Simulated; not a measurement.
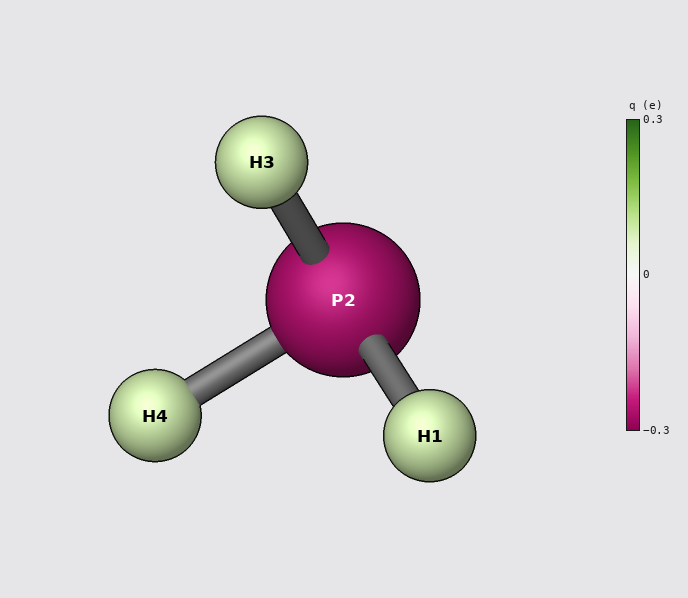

Atoms are coloured by their Mulliken charges. The geometry was computed by an optimisation with PBE0-D4/def2-TZVP. Method: RKS PBE0-D4/def2-TZVP.

Give the Mulliken charges atom by atom.

```json
{"atom": "H1", "value (e)": "0.09"}
{"atom": "P2", "value (e)": "−0.26"}
{"atom": "H3", "value (e)": "0.09"}
{"atom": "H4", "value (e)": "0.09"}
```

Mulliken values depend strongly on the basis set and can even reverse the polarity of a bond.

Cost: the PBE0-D4/def2-TZVP vibrational analysis behind this (4 atoms in its input) took 9 s of wall time on 4 threads of AMD EPYC. The host was shared, so the time is rough. The program was a development build.
